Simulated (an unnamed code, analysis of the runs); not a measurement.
# Scatterers in a linear C chain, part 4 of 4

Wanted: T(E), conductance and thermopower of the chain with each of a few defects.

unnamed code; DFT PBEsol, plane waves, PAW; relaxation of a chain's period (the session's first sound run).

So far, conductance of the junction (G₀): step 5 (transmission between the leads, spin collinear, defect one …) 1.75. Also conductance of the lead as this run defines it (G₀): step 3 (bands of the perfect wire) 2.00.

### Step 7. Transmission, spin none, defect one atom moved sideways, not relaxed

This step: DFT PBEsol, plane waves, PAW; transmission of a junction in a chain (unnamed code).

System of this step: linear C chain, one atom moved sideways, not relaxed. The cell holds 16 atoms: 16 C. Cell: a = 7.500 Å, b = 7.500 Å, c = 20.498 Å, α = 90.0°, β = 90.0°, γ = 90.0°. Regions: held atoms, 8 atoms (8 C); free atoms, 8 atoms (8 C). Vacuum lies along a and b. The structure's axis is c.

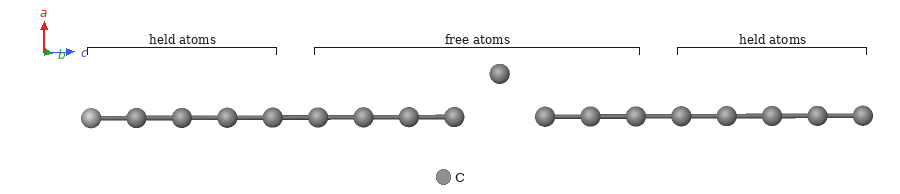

The cell of this step (carbon grey). Some periodic images of atoms are drawn too.

The transmission is computed for this geometry, without spin, unlike the transmission run before.

Input file input.yaml:

```yaml
crystal:
  lattice:
    - [7.5, 0.0, 0.0]
    - [0.0, 7.5, 0.0]
    - [0.0, 0.0, 20.4980740398]
  atoms:
    - { symbol: C, position: [0.5, 0.5, 0.0] }
    - { symbol: C, position: [0.5, 0.5, 0.0625] }
    - { symbol: C, position: [0.5, 0.5, 0.125] }
    - { symbol: C, position: [0.5, 0.5, 0.1875] }
    - { symbol: C, position: [0.5, 0.5, 0.25] }
    - { symbol: C, position: [0.5, 0.5, 0.3125] }
    - { symbol: C, position: [0.5, 0.5, 0.375] }
    - { symbol: C, position: [0.5, 0.5, 0.4375] }
    - { symbol: C, position: [0.66, 0.5, 0.5] }
    - { symbol: C, position: [0.5, 0.5, 0.5625] }
    - { symbol: C, position: [0.5, 0.5, 0.625] }
    - { symbol: C, position: [0.5, 0.5, 0.6875] }
    - { symbol: C, position: [0.5, 0.5, 0.75] }
    - { symbol: C, position: [0.5, 0.5, 0.8125] }
    - { symbol: C, position: [0.5, 0.5, 0.875] }
    - { symbol: C, position: [0.5, 0.5, 0.9375] }
kpoints:
  mp_grid: { grid: [1, 1, 6] }
scf:
  occupations: { method: fermi_dirac, width: 0.05 }
hamiltonian:
  xc: pbesol
output:
  transmission:
    e_range: [-2, 2]
    de: 0.035
    kmesh: [1, 1]
    reduced_basis: true
    leads: [[15, 0]]
  dos: { projected: true, e_range: [-4, 3] }
  write_potential: true
  write_density: true
  volumetric_format: npy
```

Started as:

```bash
$ dft run input.yaml --threads 4 --pin off --max-ram 8192MiB --backend cpu --events-out ev --progress --plain --runs-dir out
```

Numbers of over 12 decimals in the logs are rounded to 6 here.

The log of the run:

```text
[...]
Crystal: 16 atoms, lattice volume = 1153.017 Å³
Basis set: ecut = 420 eV, 22581 PW (Γ)
Bands: 48, of which v1, the nominal top of the filled ones, is band 32 counted from 1 (31 counted from 0)
Symmetry: 4 space group operations
[...]
k-points: 4 of 6
[...]
SCF iter   1: F=—  HF=-3923.419599 eV  |F-HF|=—  |Δ(HF+E_count)|=         —  Δρ=4.23e-3  dr2=3.68e-1  ethr=1.77e-3  ⟨swp⟩=13.8  Hψ=1348  notcnv=0  defer=15
[...]
SCF iter   9: F=-3923.404635 eV  HF=-3923.404635 eV  |F-HF|=6.77e-9  |Δ(HF+E_count)|=   7.44e-7  Δρ=2.02e-6  dr2=6.58e-8  ethr=1.56e-10  ⟨swp⟩=19.2  Hψ=1192  notcnv=0
SCF 1 converged in 9 iterations: F = -3923.404635 eV  dr2 = 6.58e-8
[...]
transmission: 26 of 156 steps passed
transmission: 52 of 156 steps passed
[...]
transmission: 156 of 156 steps passed
[...]
SCF converged after 9 iterations
Free energy (F): -3923.404635 eV
[...]
Internal energy: -3923.349554 eV  (E = F + TS)
E sigma→0 (E₀):  -3923.377094 eV
Entropy (-TS):   -0.055080 eV (-3.443 meV/atom)
Fermi energy:    -3.988215 eV
[...]
--- Band table (eV) ---
  k-point 0: bands = [... 28 lower, -5.9514, -5.5398, -4.8360, -3.9819, -3.7819, -3.6770, -2.6808, -1.7148, ... 12 higher]
  k-point 1: bands = [... 28 lower, -5.9127, -5.4174, -4.8780, -4.0945, -3.9400, -3.3541, -2.7042, -1.8565, ... 12 higher]
  k-point 2: bands = [... 28 lower, -5.8382, -5.1743, -4.9595, -4.4273, -3.8595, -2.9906, -2.7535, -2.1512, ... 12 higher]
  k-point 3: bands = [... 28 lower, -5.8008, -5.0005, -4.9959, -4.6312, -3.8200, -2.7798, -2.7493, -2.3771, ... 12 higher]
--- Transmission ---
  basis      : 497 plane waves across, 26 finite elements along
  points     : 1, standing for a mesh of 1 x 1
[...]
filled         : 64.6 meV over the level at which it is neutral
    channels       : 2.000000e0 a spin
[...]
junction   : crystal 0 to crystal 0, 0.11 to 19.33 Å
    transmission   : 9.892339e-1 a spin
    error estimate : 1.376576e-4 a spin from the reduction of the transverse basis, at the most 1.787273e-4 at -0.985000 eV
    conductance    : 1.3635e14 S/m² at 300 K (1.3636e14 on every other energy)
[...]
resistance     : 3.7043e-3 Ω µm² beyond half of each lead's own
```

Run time: 18 s. Hardware: 4 threads of Arm Neoverse V2, shared host; peak memory 1.2 GiB; 61 s of CPU time.

Numbers from this step:

```yaml
energy_at_zero_smearing: -3923.3771 eV
transmission_at_the_energy_nearest_the_fermi_level_one_spin: 0.9892
step_of_the_lead_s_hamiltonian: 13.5 meV
conductance_of_the_junction: 0.9899 G₀
```

Table of transmission, one spin by energy, zero at the Fermi level:

```csv
energy (eV),"transmission, one spin"
-2.0000,0.398
-1.7550,0.464
-1.5100,0.546
-1.2650,0.637
-0.9850,0.739
-0.7400,0.819
-0.4950,0.887
-0.2500,0.943
-0.0050,0.989
0.2400,1.02
0.4850,1.04
0.7650,1.02
1.0100,0.956
1.2550,0.860
1.5000,0.743
1.7450,0.622
```

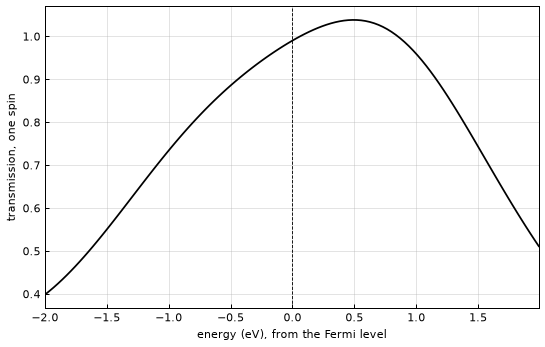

Transmission, one spin against energy.

The open channels of the lead, one spin stays at 2 for energy from -2 to 1.99 eV.

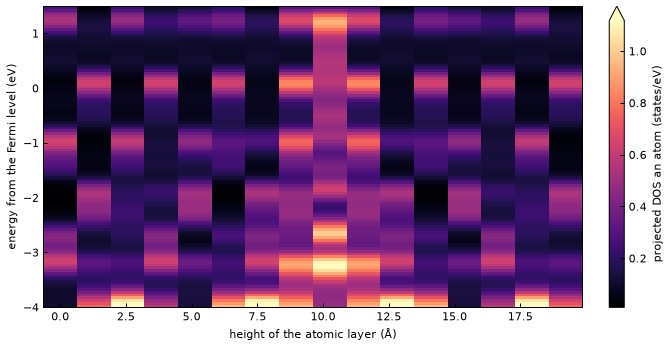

Projected DOS an atom over height of the atomic layer and energy from the Fermi level. Layers: C C C C C C C C C C C C C C C C (hydrogen named only where alone); broadened by a Gaussian of 0.15 eV, since few k-points sample the long cell.

The conductance is 0.990 G₀, with 2 channels a spin open in the lead. The lead's Hamiltonian steps by 13.5 meV, which the program lets pass, though it counts in the error estimate.

### Step 8. Conductance and thermopower from T(E)

This step: Landauer integrals over the computed T(E), interpolated linearly between its energies (analysis of the runs above).

This step gave:

- conductance at 300 K, interpolated from T(E): 0.9898 G₀
- thermopower at 300 K: -1.227 μV/K
- Lorenz number over L0: 0.9986

T(E) held rigid; rough near sharp steps of T(E). Table of conductance at 300 K by shift of the leads' level:

```csv
shift of the leads' level (eV),conductance at 300 K (G₀)
-1.6,0.515
-1.4,0.587
-1.2,0.661
-1.0,0.734
-0.8,0.800
-0.6,0.859
-0.4,0.909
-0.2,0.953
0.0,0.990
0.2,1.02
0.4,1.04
0.6,1.03
0.8,1.01
1.0,0.958
1.2,0.883
1.4,0.792
1.6,0.693
```

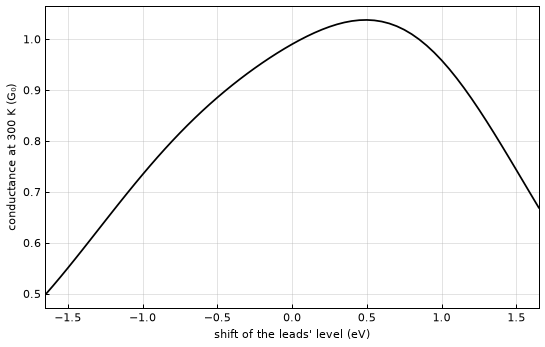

Conductance at 300 K, plotted against shift of the leads' level.

T(E) held rigid; rough near sharp steps of T(E). Thermopower at 300 K against shift of the leads' level:

```csv
shift of the leads' level (eV),thermopower at 300 K (μV/K)
-1.50,-4.80
-1.25,-4.25
-1.00,-3.48
-0.75,-2.72
-0.50,-2.10
-0.25,-1.63
0.00,-1.23
0.25,-0.732
0.50,0.0293
0.75,1.12
1.00,2.45
1.25,3.77
1.50,4.86
```

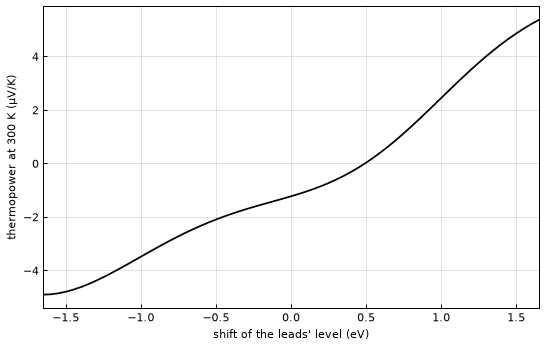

Thermopower at 300 K against shift of the leads' level.

The two levels move by half the bias each and T(E) is held rigid. Current from the zero-bias T(E) against bias:

```csv
bias (V),current from the zero-bias T(E) (μA)
0.000,0
0.100,7.67
0.200,15.3
0.300,23.0
0.400,30.6
0.500,38.3
0.600,45.9
0.700,53.5
0.800,61.0
0.900,68.5
1.000,76.0
1.100,83.4
1.200,90.8
1.300,98.1
1.400,105
1.500,112
1.600,120
1.700,126
1.800,133
1.900,140
2.000,147
```

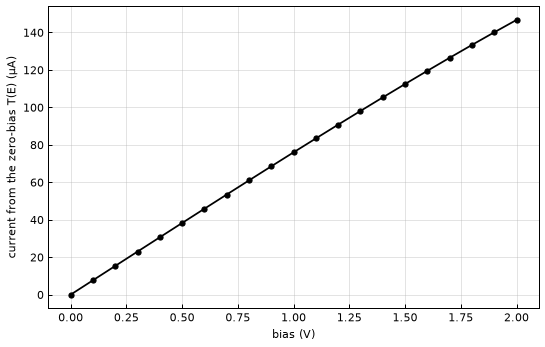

Current from the zero-bias T(E) against bias.

The thermopower is -1.23 μV/K. The Lorenz ratio is 1.00, where the Wiedemann-Franz law gives 1. Moving the level by up to 0.1 eV either way gives -1.4 to -1.1 μV/K.

### Step 9. Outcome

| Quantity | Value |
| --- | --- |
| conductance of the perfect wire | 2.00 G₀ |
| conductance, one C replaced by Ir | 1.75 G₀ |
| thermopower, one C replaced by Ir | 0.683 μV/K |
| conductance, one atom moved sideways, not relaxed | 0.990 G₀ |
| thermopower, one atom moved sideways, not relaxed | -1.23 μV/K |

The lowest conductance comes with one atom moved sideways, not relaxed (0.990 G₀) and the highest with one C replaced by Ir (1.75 G₀). With one C replaced by Ir, 88 % of the conductance of that run's own lead (2.00 G₀) is left, so it scatters little at the Fermi level. With one atom moved sideways, not relaxed, 49 % of the conductance of that run's own lead (2.00 G₀) is left. Transport is coherent and elastic here: the atoms are frozen, so scattering by vibrations plays no part. The free region is short: held atoms still bear up to 0.5 eV/Å after a relaxation. Spin-orbit coupling is left out, which matters for the bands of heavy atoms. No search over magnetic orders was made; another may lie lower. In 1 run the program finds the step of the lead's Hamiltonian too large, so longer leads may change the transmission. The lead's cell of one atom keeps the chain straight and evenly spaced; a zigzag or dimerised form may lie lower.

[Logs are printed without paths, hosts, clocks, repeated set-up lines and the standing remarks that a program may print on its own settings, such as how far it seeks lower states.]

[Hosts, paths, dates, database ids (printed as entryN), source tags and the programs' standing remarks are cut or masked in the printed files.]
